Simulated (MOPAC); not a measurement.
Geometry relaxation of CH$_{4}$GeS

The run: geometry relaxation of CH$_{4}$GeS, SMILES C[S][GeH]. Method and program: MNDO, closed shell, COSMO solvent methanol (MOPAC 23.2.5).

The geometry comes from this level: GFN2-xTB.

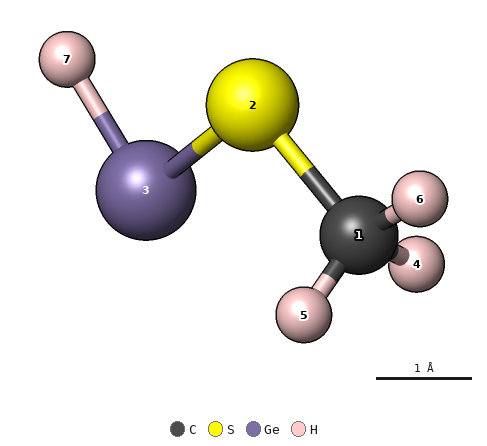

The structure as given in the input (ball-and-stick view, seen at a tilt; atoms are numbered from 1 in the order of the input). Sticks mark near contacts. Bond lengths as drawn: C–H 1.08 to 1.09 Å, C–S 1.83 Å, Ge–H 1.61 Å and Ge–S 2.21 Å.

### Input (mopac_ase.py)
```python
from ase.calculators.mopac import MOPAC
from ase.vibrations import Vibrations
from ase.optimize import BFGS
from ase import Atoms

molecule = Atoms(
    ['C', 'S', 'Ge', 'H', 'H', 'H', 'H'],
    positions=[
        [-0.853370, 0.705870, -0.246160],
        [0.197470, -0.166710, 0.979130],
        [1.561940, -1.307690, -0.327270],
        [-1.337000, -0.010110, -0.904390],
        [-0.250490, 1.403960, -0.819500],
        [-1.604390, 1.247490, 0.318190],
        [2.285840, -1.872810, 1.000000],
    ],
)
pm = MOPAC(label="job", method="MNDO", task="1SCF GRADIENTS SCFCRT=1D-7 PL ITRY=400 DAMP=0.5 EPS=32.6 CAMP-KING AUX(PRECISION=9) THREADS=1")
molecule.calc = pm
opt = BFGS(molecule, trajectory="opt.traj")
done = opt.run(fmax=0.05, steps=80)
print("converged:", done)
epot = molecule.get_potential_energy()
print("energy / eV: %.6f" % epot)
print("dipole (e A):", molecule.get_dipole_moment().round(4))
homo, lumo = pm.get_homo_lumo_levels()
print(f"HOMO {homo:.3f} eV, LUMO {lumo:.3f} eV, gap {lumo - homo:.3f} eV")
print("final positions (A):")
for atom in molecule:
    print(f"{atom.symbol:2s} {atom.x:11.6f} {atom.y:11.6f} {atom.z:11.6f}")
vib = Vibrations(molecule, name="vib", delta=0.01)
vib.run()
vib.summary()
```

Run as:
```bash
export ASE_MOPAC_COMMAND="mopac PREFIX.mop > /dev/null 2>&1"
python mopac_ase.py
```

### Output
```
Step          Energy          fmax
BFGS:    0         1.453465        3.491213
BFGS:    1         1.129033        1.590404
BFGS:    2         1.047106        1.269030
BFGS:    3         1.027489        0.500958
BFGS:    4         1.023456        0.255925
BFGS:    5         1.019444        0.300167
BFGS:    6         1.011156        0.368703
BFGS:    7         1.004464        0.371127
BFGS:    8         0.995938        0.261740
BFGS:    9         0.990218        0.229589
BFGS:   10         0.984547        0.267683
BFGS:   11         0.978878        0.239443
BFGS:   12         0.976675        0.203832
BFGS:   13         0.978996        0.179565
BFGS:   14         0.977743        0.176502
BFGS:   15         0.975136        0.178367
BFGS:   16         0.974253        0.103092
BFGS:   17         0.969428        0.069469
BFGS:   18         0.968715        0.081801
BFGS:   19         0.967815        0.098097
BFGS:   20         0.966889        0.094431
BFGS:   21         0.967537        0.067319
BFGS:   22         0.967262        0.053354
BFGS:   23         0.967379        0.049738
converged: True
energy / eV: 0.967379
dipole (e A): [ 0.4639 -0.3327 -0.8746]
HOMO -7.892 eV, LUMO 0.465 eV, gap 8.357 eV
final positions (A):
C    -0.869012    0.720192   -0.232240
S     0.205984   -0.174890    0.741383
Ge    1.775116   -1.410415   -0.225499
H    -1.431790    0.065231   -0.926153
H    -0.335977    1.477856   -0.839924
H    -1.598197    1.246025    0.415586
H     2.253877   -1.923999    1.066847
---------------------
  #    meV     cm^-1
---------------------
  0    7.8i     63.2i
  1    2.6i     21.3i
  2    1.2i     10.0i
  3    0.3i      2.7i
  4    0.2       2.0
  5    2.1      17.2
  6    5.1      41.4
  7   18.8     151.6
  8   26.7     215.1
  9   42.6     343.9
 10   80.1     646.0
 11  122.0     983.8
 12  125.7    1013.6
 13  127.2    1025.9
 14  177.0    1427.2
 15  177.2    1429.2
 16  179.9    1450.8
 17  257.2    2074.1
 18  403.8    3256.7
 19  404.4    3262.0
 20  413.4    3334.6
---------------------
Zero-point energy: 1.282 eV
```

### Trajectory as extended XYZ (Å, eV, eV/Å), 24 frames, from step=0 to step=23
```
7
Properties=species:S:1:pos:R:3:forces:R:3 step=0 energy=1.45347
C    -0.8534    0.7059   -0.2462    1.7342  -1.4458   2.6136
S     0.1975   -0.1667    0.9791   -1.7762   1.4746  -2.6190
Ge    1.5619   -1.3077   -0.3273    1.0231  -0.7783   1.7975
H    -1.3370   -0.0101   -0.9044   -0.2311  -0.4911  -0.3536
H    -0.2505    1.4040   -0.8195    0.4319   0.3841  -0.3152
H    -1.6044    1.2475    0.3182   -0.5298   0.3878   0.3811
H     2.2858   -1.8728    1.0000   -0.6521   0.4688  -1.5044
7
Properties=species:S:1:pos:R:3:forces:R:3 step=1 energy=1.12903
C    -0.8286    0.6852   -0.2088    0.1684  -0.1427   0.3138
S     0.1721   -0.1456    0.9417   -0.6153   0.5074  -1.1304
Ge    1.5766   -1.3188   -0.3016    0.8060  -0.6111   1.2273
H    -1.3403   -0.0171   -0.9094    0.2035   0.1231   0.2802
H    -0.2443    1.4094   -0.8240   -0.0734  -0.2261   0.2366
H    -1.6120    1.2530    0.3236   -0.0275   0.0227   0.0906
H     2.2765   -1.8661    0.9785   -0.4617   0.3267  -1.0180
7
Properties=species:S:1:pos:R:3:forces:R:3 step=2 energy=1.04711
C    -0.8209    0.6788   -0.1959   -0.7915   0.6574  -0.7429
S     0.1547   -0.1312    0.9112    0.3967  -0.3307   0.1291
Ge    1.5963   -1.3338   -0.2709    0.3913  -0.2827   0.4267
H    -1.3364   -0.0156   -0.9042    0.1395   0.1278   0.2307
H    -0.2449    1.4055   -0.8196   -0.0977  -0.1714   0.2014
H    -1.6138    1.2544    0.3265    0.0665  -0.0439   0.0228
H     2.2650   -1.8580    0.9530   -0.1048   0.0435  -0.2678
7
Properties=species:S:1:pos:R:3:forces:R:3 step=3 energy=1.02749
C    -0.8295    0.6859   -0.2024   -0.3183   0.2660  -0.2809
S     0.1569   -0.1331    0.9076    0.1724  -0.1434  -0.0608
Ge    1.6046   -1.3399   -0.2604    0.2220  -0.1499   0.1163
H    -1.3345   -0.0143   -0.9010   -0.0074   0.0189   0.0570
H    -0.2458    1.4032   -0.8169   -0.0215   0.0081   0.0489
H    -1.6136    1.2544    0.3275   -0.0921   0.0738   0.0952
H     2.2619   -1.8562    0.9455    0.0449  -0.0736   0.0242
7
Properties=species:S:1:pos:R:3:forces:R:3 step=4 energy=1.02346
C    -0.8360    0.6913   -0.2071   -0.0693   0.0573   0.0269
S     0.1591   -0.1350    0.9031    0.0220  -0.0131  -0.1854
Ge    1.6117   -1.3449   -0.2545    0.1235  -0.0796  -0.0482
H    -1.3345   -0.0140   -0.8995   -0.0874  -0.0173  -0.0312
H    -0.2461    1.4033   -0.8155   -0.0031   0.0973  -0.0276
H    -1.6161    1.2563    0.3301   -0.1096   0.0878   0.0849
H     2.2618   -1.8570    0.9434    0.1238  -0.1325   0.1807
7
Properties=species:S:1:pos:R:3:forces:R:3 step=5 energy=1.01944
C    -0.8409    0.6954   -0.2092    0.0521  -0.0438   0.1257
S     0.1607   -0.1362    0.8972   -0.0423   0.0426  -0.2211
Ge    1.6179   -1.3491   -0.2520    0.0854  -0.0537  -0.1000
H    -1.3359   -0.0140   -0.8990   -0.1139   0.0062  -0.0481
H    -0.2464    1.4049   -0.8152   -0.0309   0.1162  -0.0424
H    -1.6191    1.2588    0.3328   -0.0897   0.0739   0.0607
H     2.2638   -1.8598    0.9453    0.1393  -0.1415   0.2251
7
Properties=species:S:1:pos:R:3:forces:R:3 step=6 energy=1.01116
C    -0.8525    0.7050   -0.2129    0.2233  -0.1832   0.2292
S     0.1641   -0.1386    0.8783   -0.1111   0.0994  -0.2163
Ge    1.6354   -1.3609   -0.2479    0.0339  -0.0096  -0.1199
H    -1.3420   -0.0130   -0.8986   -0.1522   0.0967  -0.0560
H    -0.2489    1.4112   -0.8148   -0.1264   0.1240  -0.0483
H    -1.6280    1.2661    0.3406    0.0108   0.0009  -0.0234
H     2.2720   -1.8698    0.9553    0.1218  -0.1281   0.2347
7
Properties=species:S:1:pos:R:3:forces:R:3 step=7 energy=1.00446
C    -0.8606    0.7118   -0.2143    0.2481  -0.2048   0.1850
S     0.1665   -0.1401    0.8592   -0.0780   0.0721  -0.1289
Ge    1.6516   -1.3717   -0.2459    0.0245   0.0002  -0.0559
H    -1.3498   -0.0098   -0.8986   -0.1612   0.1722  -0.0456
H    -0.2537    1.4185   -0.8149   -0.1988   0.1093  -0.0401
H    -1.6351    1.2720    0.3467    0.1011  -0.0664  -0.0792
H     2.2811   -1.8808    0.9678    0.0642  -0.0827   0.1647
7
Properties=species:S:1:pos:R:3:forces:R:3 step=8 energy=0.99594
C    -0.8662    0.7165   -0.2144    0.1652  -0.1360   0.0432
S     0.1691   -0.1416    0.8384    0.0272  -0.0168   0.0157
Ge    1.6694   -1.3830   -0.2444    0.0382  -0.0050   0.0509
H    -1.3607   -0.0028   -0.8992   -0.1498   0.2116  -0.0358
H    -0.2629    1.4279   -0.8155   -0.2316   0.0837  -0.0312
H    -1.6402    1.2767    0.3515    0.1689  -0.1199  -0.0915
H     2.2915   -1.8937    0.9836   -0.0181  -0.0176   0.0486
7
Properties=species:S:1:pos:R:3:forces:R:3 step=9 energy=0.99022
C    -0.8680    0.7181   -0.2142    0.0468  -0.0321  -0.1032
S     0.1723   -0.1437    0.8221    0.1215  -0.1013   0.1179
Ge    1.6846   -1.3924   -0.2424    0.0540  -0.0136   0.1458
H    -1.3729    0.0070   -0.9006   -0.1188   0.1903  -0.0340
H    -0.2750    1.4375   -0.8168   -0.2022   0.0568  -0.0297
H    -1.6411    1.2783    0.3539    0.1808  -0.1346  -0.0438
H     2.3000   -1.9048    0.9980   -0.0821   0.0345  -0.0531
7
Properties=species:S:1:pos:R:3:forces:R:3 step=10 energy=0.98455
C    -0.8680    0.7184   -0.2149   -0.0703   0.0596  -0.2111
S     0.1778   -0.1476    0.8066    0.1663  -0.1376   0.1583
Ge    1.7018   -1.4024   -0.2377    0.0580  -0.0186   0.1875
H    -1.3887    0.0212   -0.9033   -0.0673   0.1192  -0.0389
H    -0.2918    1.4493   -0.8191   -0.1159   0.0286  -0.0371
H    -1.6385    1.2773    0.3558    0.1508  -0.1202   0.0534
H     2.3075   -1.9162    1.0127   -0.1217   0.0690  -0.1120
7
Properties=species:S:1:pos:R:3:forces:R:3 step=11 energy=0.97888
C    -0.8674    0.7181   -0.2176   -0.1001   0.0871  -0.1993
S     0.1841   -0.1522    0.7957    0.1106  -0.0954   0.0991
Ge    1.7165   -1.4107   -0.2307    0.0420  -0.0033   0.1406
H    -1.4033    0.0349   -0.9067   -0.0196   0.0302  -0.0514
H    -0.3077    1.4599   -0.8222   -0.0184   0.0060  -0.0480
H    -1.6336    1.2742    0.3585    0.1013  -0.0900   0.1452
H     2.3114   -1.9242    1.0230   -0.1158   0.0655  -0.0861
7
Properties=species:S:1:pos:R:3:forces:R:3 step=12 energy=0.97667
C    -0.8673    0.7183   -0.2215   -0.0626   0.0527  -0.1000
S     0.1889   -0.1559    0.7896    0.0172  -0.0167  -0.0005
Ge    1.7264   -1.4158   -0.2237    0.0074   0.0296   0.0407
H    -1.4130    0.0440   -0.9101    0.0086  -0.0289  -0.0605
H    -0.3180    1.4669   -0.8253    0.0456  -0.0035  -0.0572
H    -1.6285    1.2705    0.3631    0.0646  -0.0647   0.1822
H     2.3115   -1.9279    1.0278   -0.0807   0.0315  -0.0046
7
Properties=species:S:1:pos:R:3:forces:R:3 step=13 energy=0.97900
C    -0.8677    0.7187   -0.2247   -0.0102   0.0092  -0.0094
S     0.1910   -0.1576    0.7872   -0.0435   0.0355  -0.0748
Ge    1.7305   -1.4172   -0.2196   -0.0167   0.0480  -0.0381
H    -1.4171    0.0476   -0.9129    0.0192  -0.0426  -0.0563
H    -0.3218    1.4698   -0.8279    0.0586  -0.0101  -0.0530
H    -1.6245    1.2672    0.3686    0.0457  -0.0488   0.1667
H     2.3095   -1.9285    1.0294   -0.0530   0.0087   0.0649
7
Properties=species:S:1:pos:R:3:forces:R:3 step=14 energy=0.97774
C    -0.8687    0.7196   -0.2287    0.0425  -0.0354   0.0746
S     0.1926   -0.1588    0.7832   -0.0888   0.0724  -0.1343
Ge    1.7346   -1.4176   -0.2161   -0.0286   0.0606  -0.0947
H    -1.4209    0.0507   -0.9170    0.0292  -0.0316  -0.0357
H    -0.3246    1.4725   -0.8318    0.0464  -0.0218  -0.0349
H    -1.6192    1.2625    0.3778    0.0307  -0.0327   0.1144
H     2.3062   -1.9289    1.0324   -0.0314  -0.0113   0.1107
7
Properties=species:S:1:pos:R:3:forces:R:3 step=15 energy=0.97514
C    -0.8699    0.7209   -0.2327    0.0639  -0.0531   0.1117
S     0.1935   -0.1595    0.7763   -0.0836   0.0636  -0.1442
Ge    1.7392   -1.4173   -0.2136   -0.0191   0.0553  -0.1106
H    -1.4248    0.0538   -0.9220    0.0357  -0.0031  -0.0021
H    -0.3273    1.4752   -0.8365    0.0152  -0.0344  -0.0052
H    -1.6126    1.2568    0.3904    0.0167  -0.0150   0.0354
H     2.3020   -1.9299    1.0381   -0.0287  -0.0133   0.1149
7
Properties=species:S:1:pos:R:3:forces:R:3 step=16 energy=0.97425
C    -0.8711    0.7220   -0.2351    0.0460  -0.0400   0.0831
S     0.1937   -0.1598    0.7677   -0.0231   0.0130  -0.0960
Ge    1.7440   -1.4169   -0.2130    0.0017   0.0344  -0.0695
H    -1.4278    0.0570   -0.9259    0.0315   0.0211   0.0243
H    -0.3299    1.4772   -0.8402   -0.0126  -0.0355   0.0189
H    -1.6073    1.2521    0.4013    0.0015   0.0025  -0.0266
H     2.2984   -1.9314    1.0453   -0.0451   0.0046   0.0657
7
Properties=species:S:1:pos:R:3:forces:R:3 step=17 energy=0.96943
C    -0.8712    0.7220   -0.2348    0.0151  -0.0127   0.0282
S     0.1937   -0.1599    0.7633    0.0281  -0.0312  -0.0308
Ge    1.7456   -1.4163   -0.2140    0.0256   0.0195  -0.0425
H    -1.4280    0.0583   -0.9267    0.0182   0.0201   0.0253
H    -0.3309    1.4770   -0.8410   -0.0160  -0.0235   0.0223
H    -1.6056    1.2507    0.4045   -0.0104   0.0128  -0.0329
H     2.2963   -1.9318    1.0487   -0.0606   0.0151   0.0304
7
Properties=species:S:1:pos:R:3:forces:R:3 step=18 energy=0.96871
C    -0.8711    0.7219   -0.2341   -0.0094   0.0079  -0.0082
S     0.1945   -0.1608    0.7595    0.0560  -0.0546   0.0149
Ge    1.7477   -1.4156   -0.2157    0.0470   0.0008  -0.0039
H    -1.4282    0.0597   -0.9266    0.0025   0.0071   0.0172
H    -0.3321    1.4768   -0.8411   -0.0067  -0.0051   0.0171
H    -1.6049    1.2502    0.4058   -0.0137   0.0151  -0.0255
H     2.2941   -1.9322    1.0521   -0.0756   0.0289  -0.0116
7
Properties=species:S:1:pos:R:3:forces:R:3 step=19 energy=0.96781
C    -0.8708    0.7218   -0.2333   -0.0250   0.0210  -0.0335
S     0.1960   -0.1625    0.7557    0.0606  -0.0604   0.0481
Ge    1.7508   -1.4151   -0.2171    0.0596  -0.0143   0.0098
H    -1.4285    0.0613   -0.9265   -0.0117  -0.0092   0.0088
H    -0.3335    1.4766   -0.8410    0.0065   0.0124   0.0119
H    -1.6043    1.2498    0.4070   -0.0133   0.0142  -0.0140
H     2.2903   -1.9319    1.0552   -0.0767   0.0363  -0.0311
7
Properties=species:S:1:pos:R:3:forces:R:3 step=20 energy=0.96689
C    -0.8703    0.7213   -0.2319   -0.0310   0.0241  -0.0535
S     0.1994   -0.1662    0.7499    0.0404  -0.0430   0.0738
Ge    1.7569   -1.4140   -0.2198    0.0692  -0.0217   0.0156
H    -1.4287    0.0636   -0.9260   -0.0322  -0.0335  -0.0030
H    -0.3353    1.4761   -0.8406    0.0272   0.0377   0.0052
H    -1.6032    1.2493    0.4088   -0.0066   0.0083   0.0038
H     2.2812   -1.9301    1.0596   -0.0670   0.0280  -0.0420
7
Properties=species:S:1:pos:R:3:forces:R:3 step=21 energy=0.96754
C    -0.8697    0.7208   -0.2312   -0.0184   0.0160  -0.0509
S     0.2035   -0.1709    0.7440   -0.0038  -0.0071   0.0668
Ge    1.7652   -1.4125   -0.2227    0.0640  -0.0128   0.0083
H    -1.4297    0.0657   -0.9260   -0.0433  -0.0472  -0.0058
H    -0.3369    1.4762   -0.8405    0.0383   0.0492   0.0066
H    -1.6012    1.2480    0.4121    0.0054  -0.0014   0.0079
H     2.2688   -1.9273    1.0643   -0.0423   0.0033  -0.0330
7
Properties=species:S:1:pos:R:3:forces:R:3 step=22 energy=0.96726
C    -0.8693    0.7205   -0.2315   -0.0040   0.0015  -0.0317
S     0.2055   -0.1736    0.7417   -0.0342   0.0184   0.0366
Ge    1.7708   -1.4115   -0.2242    0.0462   0.0037  -0.0076
H    -1.4308    0.0661   -0.9262   -0.0351  -0.0385   0.0017
H    -0.3370    1.4769   -0.8404    0.0333   0.0394   0.0123
H    -1.5995    1.2469    0.4144    0.0130  -0.0069  -0.0013
H     2.2602   -1.9252    1.0662   -0.0192  -0.0176  -0.0098
7
Properties=species:S:1:pos:R:3:forces:R:3 step=23 energy=0.96738
C    -0.8690    0.7202   -0.2322    0.0104  -0.0087  -0.0104
S     0.2060   -0.1749    0.7414   -0.0425   0.0258   0.0006
Ge    1.7751   -1.4104   -0.2255    0.0201   0.0261  -0.0148
H    -1.4318    0.0652   -0.9262   -0.0188  -0.0189   0.0088
H    -0.3360    1.4779   -0.8399    0.0179   0.0175   0.0170
H    -1.5982    1.2460    0.4156    0.0140  -0.0078  -0.0124
H     2.2539   -1.9240    1.0668   -0.0012  -0.0341   0.0113
```

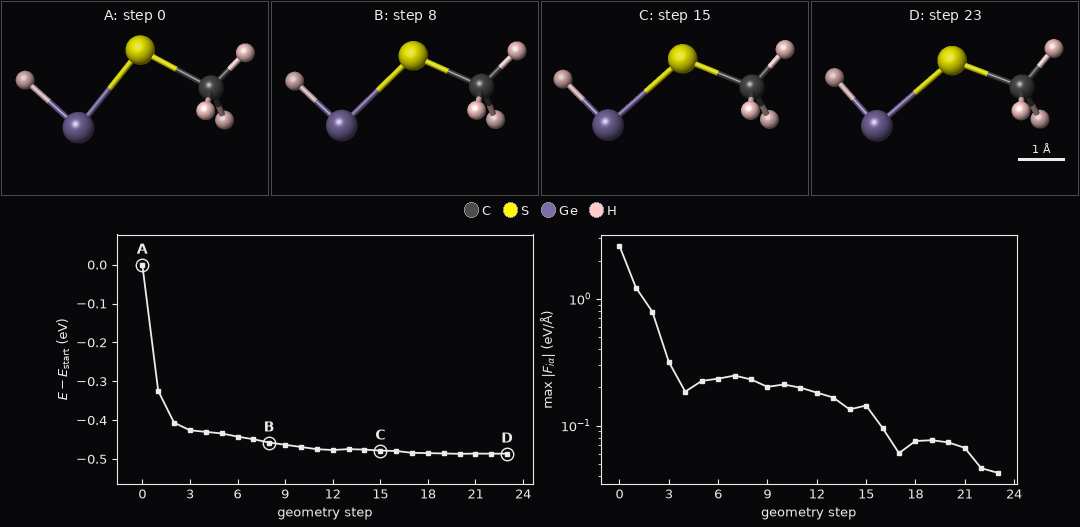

Frames of the relaxation (ball-and-stick view, seen at a tilt) above the curves, on which the letters mark them (steps are counted from 0).

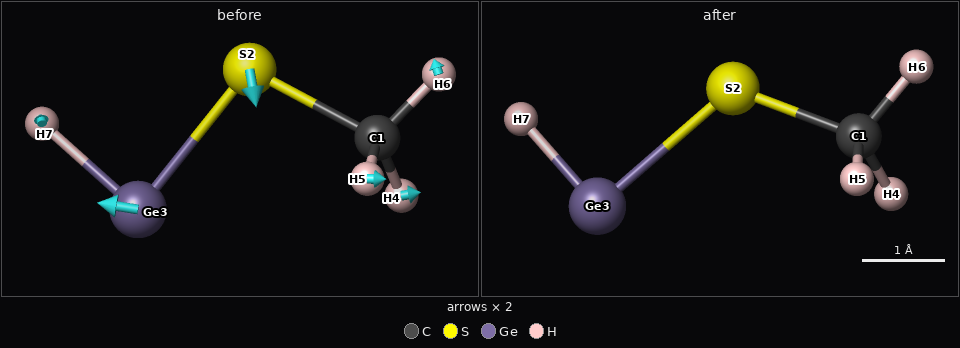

Before (left) and after (right) the relaxation, at one scale (ball-and-stick view, seen at a tilt). The teal arrows give the displacements, magnified 2 times. The energy falls by 0.486 eV in 23 geometry steps. The largest force component goes from 2.6 to 0.043 eV/Å. The largest move after the best rigid fit is that of Ge3, 0.26 Å. By element the largest moves are Ge 0.26 Å, S 0.24 Å, H 0.12 Å, C 0.03 Å. Among the contacts that change: Ge3–H7 1.614 → 1.471 Å, C1–S2 1.835 → 1.704 Å, C1–H6 1.084 → 1.108 Å, C1–H4 1.086 → 1.108 Å. Among the angles that change: C1–S2–Ge3 101.8° → 119.3°, S2–Ge3–H7 88.4° → 92.4°, H4–C1–H5 110.5° → 107.8°. (Atoms are counted from 1 in the order of the input.)

### Summary

```csv
quantity,value
outcome,converged
heat of formation,22.31 kcal/mol
basis functions,16
hardware,"1 thread of Arm Neoverse N1, 90 GiB of memory available, shared host"
wall time,5.1 s
peak memory,0.12 GiB
```

### Notes

Settings chosen away from the usual ones: converger; damp; itry; scfcrt. MOPAC's energies along a path are heats of formation.
